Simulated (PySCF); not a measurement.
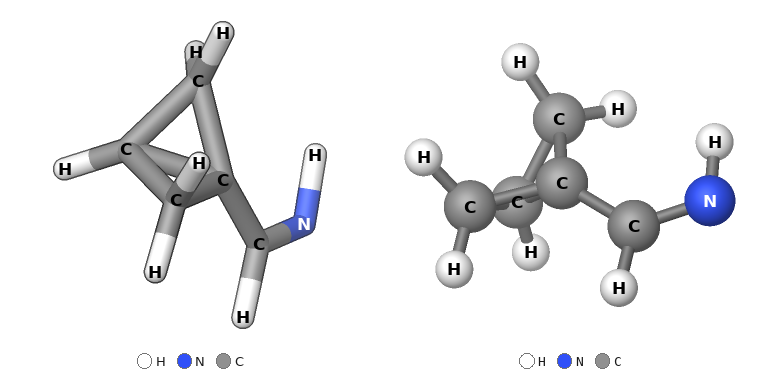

The same structure drawn twice, from different directions.

Computed geometry: PBE0-D3(BJ)/def2-SVP optimisation. No frequency run is at hand to confirm it as a minimum.

Describe the molecule.

Formula C₅H₇N. Its SMILES string is `[H]/N=C\[C@]12C[C@H]1C2`. Independent rings (smallest set): 2 of 3 members. Among its groups: imine. The point group is C1. Coordination, clear cases only: 1 N bent; 1 C trigonal planar.

Timing: the PBE0-D3(BJ)/def2-SVP geometry optimisation behind this (13 atoms in its input) took 53 s on one thread (processor not recorded).
